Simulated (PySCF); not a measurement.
CH₁₀OSi₃

Input

```
{"job": {"kind": "nmr", "xc": "PBE0", "basis": "pcSseg-1"}, "charge": 0, "multiplicity": 1}
C      2.219431     0.845046     0.220671
Si     1.421595    -0.719775    -0.506051
Si    -0.761582    -0.837237     0.249077
O     -1.320062    -2.076105    -0.670939
Si    -2.130488     1.025206     0.053601
H      2.208851     0.827595     1.306657
H      3.253298     0.943612    -0.093470
H      1.695056     1.742091    -0.096331
H      1.538202    -0.623756    -1.971146
H      2.279049    -1.857303    -0.129225
H     -0.845501    -1.302360     1.656033
H     -2.193728    -2.443042    -0.572319
H     -1.503112     2.197386     0.670952
H     -3.452909     0.895112     0.683265
H     -2.412517     1.391520    -1.339655
```

Command:

```sh
OMP_NUM_THREADS=1 python probes_run.py task.json out
```

Geometry: GFN2-xTB.

Theory: PBE0/pcSseg-1, SCF density, gas phase, non-relativistic (PySCF).

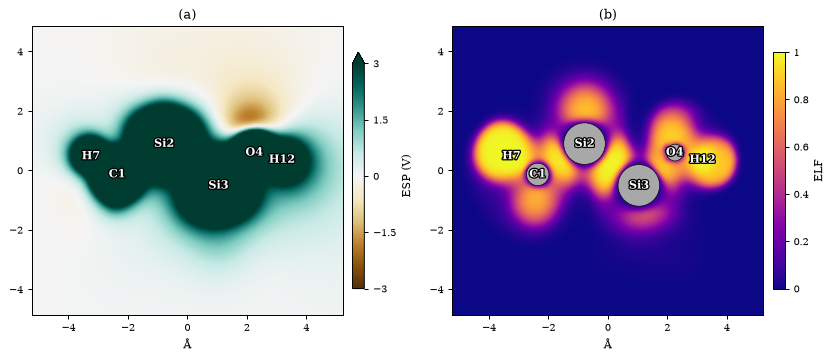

Figure 1. (a) electrostatic potential; (b) ELF on the plane of atoms Si3, O4 and H12. Grey discs cover the atomic cores in the ELF map.

Q: Interpret the plot.

A: Atoms in the plane: C, Si, O and H.
Si–O (1.64 Å): the ELF peaks at about 0.85 between the atoms, as expected for a polar covalent bond.
C–Si (1.90 Å): the ELF peaks at about 0.95 between the atoms, as expected for a shared electron pair.
Si–Si (2.31 Å): the ELF peaks at about 1 between the atoms: localised, covalent bonding.
O–H (0.95 Å): the ELF climbs to about 1 towards the hydrogen, as it does in any bond to H; an ordinary covalent bond to hydrogen.
C–H (1.09 Å): the ELF climbs to about 1 towards the hydrogen (an ordinary covalent bond to hydrogen).
The ELF also peaks beside O4, away from the bonds: lone-pair regions.
In this plane, outside the dense part of the molecule, the potential is most negative (−1.9 V) near O4.

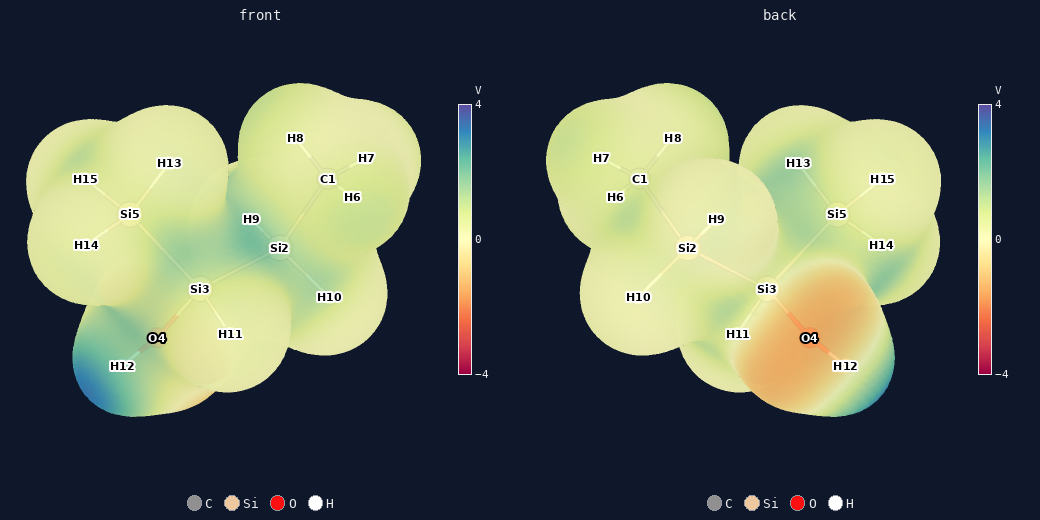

Figure 2. The molecular electrostatic potential painted on the density surface at 0.004 e/bohr³, seen from the front and from behind; red is negative and blue positive.

Q: Describe the electrostatic potential map.

A: The most negative region (about −1.5 V) lies over O4, the most positive (about +3.2 V) over H12. O4 is a likely acceptor of a hydrogen bond.

Q: What dipole moment does the calculation give?

A: Its dipole moment is 1.00 D.

The PBE0/pcSseg-1 NMR shielding run behind this (15 atoms in its input) needed 24 s of wall time on one thread of Arm Neoverse V1, with a peak memory of 0.72 GiB. The host was shared, so the time is rough.
